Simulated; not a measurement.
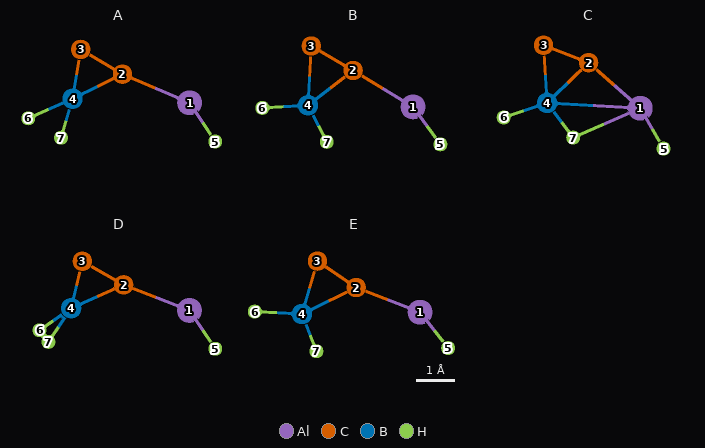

5 geometries from one relaxation of C₂H₃AlB (multiplicity 2), in shuffled order. The picture is a ball-and-stick view, seen at a tilt.



Level of theory: UKS PBE-D4/def2-SVP. Set-up: force threshold 0.03 eV/Å; at most 250 steps.

**Put them in the order of the run, from the start to the converged end.**

D, A, E, B, C. They are steps 0, 3, 6, 10, 17, at +11.473 eV, +1.751 eV, +0.370 eV, +0.112 eV relative to the last. The energy falls by 11.473 eV in 17 geometry steps. Largest force component: 51 eV/Å at the start, 0.019 eV/Å at the end. H7 moves most after the best rigid fit: 1.46 Å. Largest moves by element: H 1.46 Å, Al 0.57 Å, C 0.39 Å, B 0.19 Å. Among the contacts that change: Al1–H7 3.828 → 1.956 Å, H6–H7 0.388 → 1.979 Å, Al1–B4 3.128 → 2.484 Å, C3–B4 1.458 → 1.690 Å. Bonds break, among them: H6–H7 (0.39 → 1.98 Å). Among the angles between lasting bonds that change: H6–B4–H7 19.1° → 104.7°, C2–B4–H7 146.9° → 103.6°, Al1–C2–B4 128.5° → 87.8°.

Timing: the run behind this (7 atoms in its input) took 34 s of wall time on 2 threads of Arm Neoverse V1. Command: `dft run in.yaml --threads 2 --pin off --events-out ev --progress --plain --max-ram 4352MiB`. The host was shared, so the time is rough. The program was a development build.
